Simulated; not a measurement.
**Molecular dynamics, with input and output: SnH$_{4}$F (part 1 of 4)**

The run: molecular dynamics of SnH$_{4}$F, multiplicity 2. Method and program: UKS PBE/def2-SVP.

It belongs to a series of runs on one base structure; here: dynamics from the highest image of the converged band. Figures and captions count atoms from 1; the log counts them from 0 in places.

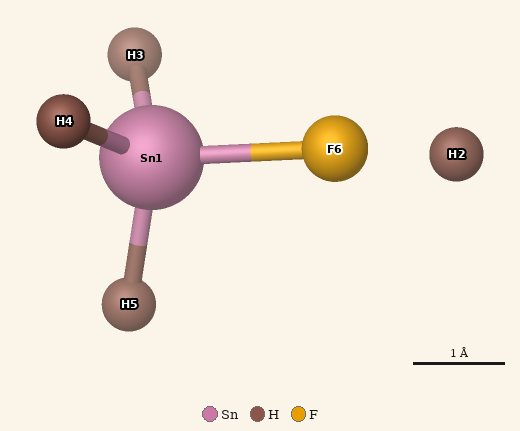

Fig. 1: The starting structure (ball-and-stick view, seen on its broad side; atoms are numbered from 1 in the order of the input). Sticks mark near contacts. Bond lengths as drawn: F–Sn 2.09 Å and H–Sn 1.73 Å.

Summary

| quantity | value |
| --- | --- |
| outcome | finished |
| mean temperature over the second half | 696 K |
| trajectory | 200 steps, 100 fs |
| ensemble | nve |
| temperature in the input | 300.0 K |
| time step | 0.5 fs |
| potential energy (last step) | −8605.3819 eV |
| mean-field energy (last step) | −8605.3819 eV |
| ⟨S²⟩ (last step) | 0.750 |
| largest force (length of the vector) (last step) | 0.620 eV/Å |
| hardware | 1 thread of Arm Neoverse V1, 24 GiB of memory available, shared host |
| wall time | 6.8 min |
| peak memory | 0.11 GiB |

So short a trajectory is not equilibrated.

The input
```yaml
crystal:
  periodic: [false, false, false]
  atoms:
    - { symbol: Sn, position_ang: [-0.183675, 0.101723, -0.055076] }
    - { symbol: H, position_ang: [0.750898, -0.420933, 3.153296] }
    - { symbol: H, position_ang: [1.379012, 0.185476, -0.78773] }
    - { symbol: H, position_ang: [-1.165977, 1.471061, -0.453403] }
    - { symbol: H, position_ang: [-0.97972, -1.394169, -0.393564] }
    - { symbol: F, position_ang: [0.20126, 0.056843, 1.998276] }
magnetization:
  spin_polarized: true
  initial_magnetization: 1
basis:
  gaussian: { orbitals: def2-SVP }
hamiltonian:
  xc: pbe
md:
  timestep: 0.5
  n_steps: 200
  ensemble: nve
  temperature: 300.0
  initial_velocities: maxwell_boltzmann
  seed: 7692
```

Launched with:
```bash
dft run input.yaml --threads 1 --pin off --max-ram 2048MiB --backend cpu --events-out ev --progress --plain --runs-dir out
```

Log
```
Engine: dft, aarch64-unknown-linux-gnu
Functional definition: PBE
  parameter kappa = 0.804
  parameter beta = 0.06672455060314922
  exchange = pbe_x(kappa = kappa, mu = beta*pi^2/3)
  correlation = pbe_c(beta = beta)
671 factors; their error is unknown
mean field evaluation 1: about -8603.4168 eV, gradient 2.1e1 eV
mean field evaluation 2: about -8596.7201 eV, gradient 5.0e1 eV
mean field evaluation 4: about -8605.0511 eV, gradient 2.2e0 eV
mean field evaluation 8: about -8605.1066 eV, gradient 3.8e-2 eV
mean field evaluation 16: about -8605.0924 eV, gradient 1.6e-5 eV
mean field -8605.09238460 eV, -316.2313123928 hartree, gradient 1.6e-5 eV, S^2 0.754614; 0 other end points of the search recorded, 0 dependent functions left out
the calculation of the forces begins
reference -8605.09242911 eV, -316.2313140287 hartree; 18, 17 occupied and 42, 43 virtual orbitals, 671 factors
md step     0: t =     0.00 fs  T =   300.0 K  F+E_penalty+E_count = -8605.09238460 eV  E_kin = 0.155112 eV  conserved = -8604.93727260 eV  (27 SCF iters)
these checks for a lower state are left out or cut short: starts, cluster_reference, orbital_swaps, neighbouring_geometries, increment
671 factors; their error is unknown
mean field -8605.09236849 eV, -316.2313118008 hartree, gradient 7.6e-5 eV, S^2 0.754592; 0 other end points of the search recorded, 0 dependent functions left out
the calculation of the forces begins
reference -8605.09241302 eV, -316.2313134375 hartree; 18, 17 occupied and 42, 43 virtual orbitals, 671 factors
md step     1: t =     0.50 fs  T =   300.0 K  F+E_penalty+E_count = -8605.09236849 eV  E_kin = 0.155100 eV  conserved = -8604.93726840 eV  (26 SCF iters)
[... from here on the SCF iterations and repeated set-up lines of each step are left out, up to the last step ...]
md step     2: t =     1.00 fs  T =   298.2 K  F+E_penalty+E_count = -8605.09142221 eV  E_kin = 0.154162 eV  conserved = -8604.93725985 eV  (26 SCF iters)
md step     3: t =     1.50 fs  T =   294.8 K  F+E_penalty+E_count = -8605.08967463 eV  E_kin = 0.152427 eV  conserved = -8604.93724779 eV  (26 SCF iters)
md step     4: t =     2.00 fs  T =   290.3 K  F+E_penalty+E_count = -8605.08731024 eV  E_kin = 0.150077 eV  conserved = -8604.93723351 eV  (27 SCF iters)
md step     5: t =     2.50 fs  T =   285.0 K  F+E_penalty+E_count = -8605.08455027 eV  E_kin = 0.147332 eV  conserved = -8604.93721839 eV  (27 SCF iters)
md step     6: t =     3.00 fs  T =   279.3 K  F+E_penalty+E_count = -8605.08163087 eV  E_kin = 0.144427 eV  conserved = -8604.93720381 eV  (27 SCF iters)
md step     7: t =     3.50 fs  T =   273.8 K  F+E_penalty+E_count = -8605.07878133 eV  E_kin = 0.141590 eV  conserved = -8604.93719097 eV  (27 SCF iters)
md step     8: t =     4.00 fs  T =   268.9 K  F+E_penalty+E_count = -8605.07620517 eV  E_kin = 0.139024 eV  conserved = -8604.93718074 eV  (26 SCF iters)
md step     9: t =     4.50 fs  T =   264.8 K  F+E_penalty+E_count = -8605.07406691 eV  E_kin = 0.136893 eV  conserved = -8604.93717351 eV  (27 SCF iters)
md step    10: t =     5.00 fs  T =   261.7 K  F+E_penalty+E_count = -8605.07248597 eV  E_kin = 0.135317 eV  conserved = -8604.93716917 eV  (27 SCF iters)
md step    11: t =     5.50 fs  T =   259.9 K  F+E_penalty+E_count = -8605.07153804 eV  E_kin = 0.134371 eV  conserved = -8604.93716729 eV  (27 SCF iters)
md step    12: t =     6.00 fs  T =   259.4 K  F+E_penalty+E_count = -8605.07126260 eV  E_kin = 0.134096 eV  conserved = -8604.93716689 eV  (27 SCF iters)
md step    13: t =     6.50 fs  T =   260.2 K  F+E_penalty+E_count = -8605.07167574 eV  E_kin = 0.134508 eV  conserved = -8604.93716731 eV  (27 SCF iters)
md step    14: t =     7.00 fs  T =   262.3 K  F+E_penalty+E_count = -8605.07278377 eV  E_kin = 0.135616 eV  conserved = -8604.93716775 eV  (27 SCF iters)
md step    15: t =     7.50 fs  T =   265.8 K  F+E_penalty+E_count = -8605.07459648 eV  E_kin = 0.137429 eV  conserved = -8604.93716731 eV  (26 SCF iters)
md step    16: t =     8.00 fs  T =   270.7 K  F+E_penalty+E_count = -8605.07713842 eV  E_kin = 0.139973 eV  conserved = -8604.93716573 eV  (26 SCF iters)
md step    17: t =     8.50 fs  T =   277.1 K  F+E_penalty+E_count = -8605.08045478 eV  E_kin = 0.143292 eV  conserved = -8604.93716291 eV  (26 SCF iters)
md step    18: t =     9.00 fs  T =   285.2 K  F+E_penalty+E_count = -8605.08461329 eV  E_kin = 0.147454 eV  conserved = -8604.93715907 eV  (26 SCF iters)
md step    19: t =     9.50 fs  T =   295.0 K  F+E_penalty+E_count = -8605.08970142 eV  E_kin = 0.152547 eV  conserved = -8604.93715477 eV  (26 SCF iters)
md step    20: t =    10.00 fs  T =   306.9 K  F+E_penalty+E_count = -8605.09581899 eV  E_kin = 0.158669 eV  conserved = -8604.93715020 eV  (27 SCF iters)
md step    21: t =    10.50 fs  T =   320.9 K  F+E_penalty+E_count = -8605.10306952 eV  E_kin = 0.165923 eV  conserved = -8604.93714650 eV  (26 SCF iters)
md step    22: t =    11.00 fs  T =   337.3 K  F+E_penalty+E_count = -8605.11154665 eV  E_kin = 0.174402 eV  conserved = -8604.93714426 eV  (27 SCF iters)
md step    23: t =    11.50 fs  T =   356.2 K  F+E_penalty+E_count = -8605.12132226 eV  E_kin = 0.184178 eV  conserved = -8604.93714435 eV  (26 SCF iters)
md step    24: t =    12.00 fs  T =   377.7 K  F+E_penalty+E_count = -8605.13243314 eV  E_kin = 0.195286 eV  conserved = -8604.93714710 eV  (26 SCF iters)
md step    25: t =    12.50 fs  T =   401.7 K  F+E_penalty+E_count = -8605.14487100 eV  E_kin = 0.207718 eV  conserved = -8604.93715309 eV  (25 SCF iters)
md step    26: t =    13.00 fs  T =   428.2 K  F+E_penalty+E_count = -8605.15857366 eV  E_kin = 0.221411 eV  conserved = -8604.93716273 eV  (26 SCF iters)
md step    27: t =    13.50 fs  T =   456.9 K  F+E_penalty+E_count = -8605.17341971 eV  E_kin = 0.236244 eV  conserved = -8604.93717572 eV  (25 SCF iters)
md step    28: t =    14.00 fs  T =   487.5 K  F+E_penalty+E_count = -8605.18922889 eV  E_kin = 0.252037 eV  conserved = -8604.93719193 eV  (26 SCF iters)
md step    29: t =    14.50 fs  T =   519.4 K  F+E_penalty+E_count = -8605.20576568 eV  E_kin = 0.268555 eV  conserved = -8604.93721075 eV  (26 SCF iters)
md step    30: t =    15.00 fs  T =   552.2 K  F+E_penalty+E_count = -8605.22274891 eV  E_kin = 0.285518 eV  conserved = -8604.93723135 eV  (27 SCF iters)
md step    31: t =    15.50 fs  T =   585.3 K  F+E_penalty+E_count = -8605.23986582 eV  E_kin = 0.302613 eV  conserved = -8604.93725256 eV  (25 SCF iters)
md step    32: t =    16.00 fs  T =   618.0 K  F+E_penalty+E_count = -8605.25679074 eV  E_kin = 0.319518 eV  conserved = -8604.93727318 eV  (25 SCF iters)
md step    33: t =    16.50 fs  T =   649.7 K  F+E_penalty+E_count = -8605.27320545 eV  E_kin = 0.335914 eV  conserved = -8604.93729181 eV  (25 SCF iters)
md step    34: t =    17.00 fs  T =   679.9 K  F+E_penalty+E_count = -8605.28882028 eV  E_kin = 0.351513 eV  conserved = -8604.93730730 eV  (25 SCF iters)
md step    35: t =    17.50 fs  T =   708.0 K  F+E_penalty+E_count = -8605.30339247 eV  E_kin = 0.366074 eV  conserved = -8604.93731877 eV  (25 SCF iters)
md step    36: t =    18.00 fs  T =   733.8 K  F+E_penalty+E_count = -8605.31673992 eV  E_kin = 0.379414 eV  conserved = -8604.93732580 eV  (27 SCF iters)
md step    37: t =    18.50 fs  T =   757.0 K  F+E_penalty+E_count = -8605.32874811 eV  E_kin = 0.391420 eV  conserved = -8604.93732835 eV  (26 SCF iters)
md step    38: t =    19.00 fs  T =   777.6 K  F+E_penalty+E_count = -8605.33937066 eV  E_kin = 0.402044 eV  conserved = -8604.93732687 eV  (24 SCF iters)
md step    39: t =    19.50 fs  T =   795.5 K  F+E_penalty+E_count = -8605.34862238 eV  E_kin = 0.411300 eV  conserved = -8604.93732223 eV  (25 SCF iters)
md step    40: t =    20.00 fs  T =   810.9 K  F+E_penalty+E_count = -8605.35656468 eV  E_kin = 0.419249 eV  conserved = -8604.93731593 eV  (24 SCF iters)
md step    41: t =    20.50 fs  T =   823.9 K  F+E_penalty+E_count = -8605.36328421 eV  E_kin = 0.425975 eV  conserved = -8604.93730947 eV  (24 SCF iters)
md step    42: t =    21.00 fs  T =   834.7 K  F+E_penalty+E_count = -8605.36887023 eV  E_kin = 0.431566 eV  conserved = -8604.93730409 eV  (26 SCF iters)
md step    43: t =    21.50 fs  T =   843.4 K  F+E_penalty+E_count = -8605.37339589 eV  E_kin = 0.436095 eV  conserved = -8604.93730083 eV  (24 SCF iters)
md step    44: t =    22.00 fs  T =   850.2 K  F+E_penalty+E_count = -8605.37690455 eV  E_kin = 0.439605 eV  conserved = -8604.93729968 eV  (24 SCF iters)
md step    45: t =    22.50 fs  T =   855.1 K  F+E_penalty+E_count = -8605.37940523 eV  E_kin = 0.442104 eV  conserved = -8604.93730086 eV  (25 SCF iters)
md step    46: t =    23.00 fs  T =   857.9 K  F+E_penalty+E_count = -8605.38087306 eV  E_kin = 0.443570 eV  conserved = -8604.93730349 eV  (25 SCF iters)
md step    47: t =    23.50 fs  T =   858.6 K  F+E_penalty+E_count = -8605.38125937 eV  E_kin = 0.443953 eV  conserved = -8604.93730686 eV  (26 SCF iters)
md step    48: t =    24.00 fs  T =   857.2 K  F+E_penalty+E_count = -8605.38050416 eV  E_kin = 0.443194 eV  conserved = -8604.93731032 eV  (27 SCF iters)
md step    49: t =    24.50 fs  T =   853.4 K  F+E_penalty+E_count = -8605.37854795 eV  E_kin = 0.441235 eV  conserved = -8604.93731337 eV  (30 SCF iters)
md step    50: t =    25.00 fs  T =   847.2 K  F+E_penalty+E_count = -8605.37534221 eV  E_kin = 0.438027 eV  conserved = -8604.93731523 eV  (30 SCF iters)
md step    51: t =    25.50 fs  T =   838.5 K  F+E_penalty+E_count = -8605.37086296 eV  E_kin = 0.433549 eV  conserved = -8604.93731443 eV  (30 SCF iters)
md step    52: t =    26.00 fs  T =   827.4 K  F+E_penalty+E_count = -8605.36513020 eV  E_kin = 0.427821 eV  conserved = -8604.93730934 eV  (29 SCF iters)
md step    53: t =    26.50 fs  T =   814.1 K  F+E_penalty+E_count = -8605.35822696 eV  E_kin = 0.420928 eV  conserved = -8604.93729942 eV  (26 SCF iters)
md step    54: t =    27.00 fs  T =   798.8 K  F+E_penalty+E_count = -8605.35030570 eV  E_kin = 0.413020 eV  conserved = -8604.93728559 eV  (26 SCF iters)
md step    55: t =    27.50 fs  T =   782.0 K  F+E_penalty+E_count = -8605.34157662 eV  E_kin = 0.404307 eV  conserved = -8604.93726977 eV  (25 SCF iters)
md step    56: t =    28.00 fs  T =   764.0 K  F+E_penalty+E_count = -8605.33228380 eV  E_kin = 0.395030 eV  conserved = -8604.93725382 eV  (26 SCF iters)
md step    57: t =    28.50 fs  T =   745.5 K  F+E_penalty+E_count = -8605.32268144 eV  E_kin = 0.385443 eV  conserved = -8604.93723847 eV  (27 SCF iters)
md step    58: t =    29.00 fs  T =   726.8 K  F+E_penalty+E_count = -8605.31302141 eV  E_kin = 0.375798 eV  conserved = -8604.93722354 eV  (27 SCF iters)
md step    59: t =    29.50 fs  T =   708.5 K  F+E_penalty+E_count = -8605.30354999 eV  E_kin = 0.366341 eV  conserved = -8604.93720888 eV  (26 SCF iters)
md step    60: t =    30.00 fs  T =   691.1 K  F+E_penalty+E_count = -8605.29450512 eV  E_kin = 0.357310 eV  conserved = -8604.93719468 eV  (27 SCF iters)
md step    61: t =    30.50 fs  T =   674.9 K  F+E_penalty+E_count = -8605.28610915 eV  E_kin = 0.348927 eV  conserved = -8604.93718203 eV  (27 SCF iters)
md step    62: t =    31.00 fs  T =   660.3 K  F+E_penalty+E_count = -8605.27855343 eV  E_kin = 0.341381 eV  conserved = -8604.93717244 eV  (31 SCF iters)
md step    63: t =    31.50 fs  T =   647.6 K  F+E_penalty+E_count = -8605.27197833 eV  E_kin = 0.334811 eV  conserved = -8604.93716724 eV  (27 SCF iters)
md step    64: t =    32.00 fs  T =   636.9 K  F+E_penalty+E_count = -8605.26645719 eV  E_kin = 0.329291 eV  conserved = -8604.93716668 eV  (28 SCF iters)
md step    65: t =    32.50 fs  T =   628.2 K  F+E_penalty+E_count = -8605.26199332 eV  E_kin = 0.324823 eV  conserved = -8604.93717028 eV  (28 SCF iters)
md step    66: t =    33.00 fs  T =   621.5 K  F+E_penalty+E_count = -8605.25852739 eV  E_kin = 0.321350 eV  conserved = -8604.93717718 eV  (28 SCF iters)
md step    67: t =    33.50 fs  T =   616.5 K  F+E_penalty+E_count = -8605.25595185 eV  E_kin = 0.318766 eV  conserved = -8604.93718574 eV  (25 SCF iters)
md step    68: t =    34.00 fs  T =   613.0 K  F+E_penalty+E_count = -8605.25413526 eV  E_kin = 0.316941 eV  conserved = -8604.93719380 eV  (25 SCF iters)
md step    69: t =    34.50 fs  T =   610.7 K  F+E_penalty+E_count = -8605.25295136 eV  E_kin = 0.315751 eV  conserved = -8604.93720021 eV  (26 SCF iters)
md step    70: t =    35.00 fs  T =   609.4 K  F+E_penalty+E_count = -8605.25229866 eV  E_kin = 0.315094 eV  conserved = -8604.93720439 eV  (26 SCF iters)
md step    71: t =    35.50 fs  T =   609.1 K  F+E_penalty+E_count = -8605.25211222 eV  E_kin = 0.314906 eV  conserved = -8604.93720573 eV  (26 SCF iters)
md step    72: t =    36.00 fs  T =   609.6 K  F+E_penalty+E_count = -8605.25237380 eV  E_kin = 0.315170 eV  conserved = -8604.93720359 eV  (32 SCF iters)
md step    73: t =    36.50 fs  T =   611.0 K  F+E_penalty+E_count = -8605.25311840 eV  E_kin = 0.315920 eV  conserved = -8604.93719834 eV  (32 SCF iters)
md step    74: t =    37.00 fs  T =   613.6 K  F+E_penalty+E_count = -8605.25442849 eV  E_kin = 0.317237 eV  conserved = -8604.93719109 eV  (32 SCF iters)
md step    75: t =    37.50 fs  T =   617.4 K  F+E_penalty+E_count = -8605.25641730 eV  E_kin = 0.319234 eV  conserved = -8604.93718329 eV  (33 SCF iters)
md step    76: t =    38.00 fs  T =   622.8 K  F+E_penalty+E_count = -8605.25920630 eV  E_kin = 0.322030 eV  conserved = -8604.93717631 eV  (25 SCF iters)
md step    77: t =    38.50 fs  T =   630.0 K  F+E_penalty+E_count = -8605.26290219 eV  E_kin = 0.325730 eV  conserved = -8604.93717173 eV  (30 SCF iters)
md step    78: t =    39.00 fs  T =   639.0 K  F+E_penalty+E_count = -8605.26757144 eV  E_kin = 0.330400 eV  conserved = -8604.93717135 eV  (22 SCF iters)
md step    79: t =    39.50 fs  T =   649.9 K  F+E_penalty+E_count = -8605.27321593 eV  E_kin = 0.336040 eV  conserved = -8604.93717591 eV  (22 SCF iters)
md step    80: t =    40.00 fs  T =   662.6 K  F+E_penalty+E_count = -8605.27976075 eV  E_kin = 0.342575 eV  conserved = -8604.93718527 eV  (25 SCF iters)
md step    81: t =    40.50 fs  T =   676.7 K  F+E_penalty+E_count = -8605.28705518 eV  E_kin = 0.349856 eV  conserved = -8604.93719869 eV  (25 SCF iters)
md step    82: t =    41.00 fs  T =   691.8 K  F+E_penalty+E_count = -8605.29488359 eV  E_kin = 0.357668 eV  conserved = -8604.93721510 eV  (30 SCF iters)
md step    83: t =    41.50 fs  T =   707.4 K  F+E_penalty+E_count = -8605.30298265 eV  E_kin = 0.365750 eV  conserved = -8604.93723302 eV  (30 SCF iters)
md step    84: t =    42.00 fs  T =   723.0 K  F+E_penalty+E_count = -8605.31106454 eV  E_kin = 0.373814 eV  conserved = -8604.93725086 eV  (30 SCF iters)
md step    85: t =    42.50 fs  T =   738.0 K  F+E_penalty+E_count = -8605.31884278 eV  E_kin = 0.381576 eV  conserved = -8604.93726685 eV  (43 SCF iters)
md step    86: t =    43.00 fs  T =   751.9 K  F+E_penalty+E_count = -8605.32605819 eV  E_kin = 0.388778 eV  conserved = -8604.93727982 eV  (32 SCF iters)
md step    87: t =    43.50 fs  T =   764.4 K  F+E_penalty+E_count = -8605.33249827 eV  E_kin = 0.395209 eV  conserved = -8604.93728911 eV  (32 SCF iters)
md step    88: t =    44.00 fs  T =   775.0 K  F+E_penalty+E_count = -8605.33801000 eV  E_kin = 0.400716 eV  conserved = -8604.93729398 eV  (29 SCF iters)
md step    89: t =    44.50 fs  T =   783.7 K  F+E_penalty+E_count = -8605.34250767 eV  E_kin = 0.405213 eV  conserved = -8604.93729511 eV  (29 SCF iters)
md step    90: t =    45.00 fs  T =   790.4 K  F+E_penalty+E_count = -8605.34596968 eV  E_kin = 0.408677 eV  conserved = -8604.93729245 eV  (25 SCF iters)
md step    91: t =    45.50 fs  T =   795.2 K  F+E_penalty+E_count = -8605.34843520 eV  E_kin = 0.411149 eV  conserved = -8604.93728661 eV  (27 SCF iters)
md step    92: t =    46.00 fs  T =   798.2 K  F+E_penalty+E_count = -8605.34999419 eV  E_kin = 0.412716 eV  conserved = -8604.93727849 eV  (27 SCF iters)
md step    93: t =    46.50 fs  T =   799.8 K  F+E_penalty+E_count = -8605.35077281 eV  E_kin = 0.413504 eV  conserved = -8604.93726921 eV  (27 SCF iters)
md step    94: t =    47.00 fs  T =   800.0 K  F+E_penalty+E_count = -8605.35091572 eV  E_kin = 0.413656 eV  conserved = -8604.93725989 eV  (31 SCF iters)
md step    95: t =    47.50 fs  T =   799.4 K  F+E_penalty+E_count = -8605.35056787 eV  E_kin = 0.413316 eV  conserved = -8604.93725177 eV  (34 SCF iters)
md step    96: t =    48.00 fs  T =   798.0 K  F+E_penalty+E_count = -8605.34985655 eV  E_kin = 0.412611 eV  conserved = -8604.93724552 eV  (38 SCF iters)
md step    97: t =    48.50 fs  T =   796.1 K  F+E_penalty+E_count = -8605.34887774 eV  E_kin = 0.411636 eV  conserved = -8604.93724208 eV  (25 SCF iters)
md step    98: t =    49.00 fs  T =   793.8 K  F+E_penalty+E_count = -8605.34768480 eV  E_kin = 0.410443 eV  conserved = -8604.93724132 eV  (29 SCF iters)
md step    99: t =    49.50 fs  T =   791.1 K  F+E_penalty+E_count = -8605.34628482 eV  E_kin = 0.409041 eV  conserved = -8604.93724379 eV  (25 SCF iters)
md step   100: t =    50.00 fs  T =   787.9 K  F+E_penalty+E_count = -8605.34463552 eV  E_kin = 0.407387 eV  conserved = -8604.93724884 eV  (28 SCF iters)
md step   101: t =    50.50 fs  T =   784.1 K  F+E_penalty+E_count = -8605.34265274 eV  E_kin = 0.405397 eV  conserved = -8604.93725568 eV  (28 SCF iters)
md step   102: t =    51.00 fs  T =   779.4 K  F+E_penalty+E_count = -8605.34022316 eV  E_kin = 0.402960 eV  conserved = -8604.93726331 eV  (27 SCF iters)
md step   103: t =    51.50 fs  T =   773.5 K  F+E_penalty+E_count = -8605.33722025 eV  E_kin = 0.399950 eV  conserved = -8604.93727059 eV  (26 SCF iters)
```
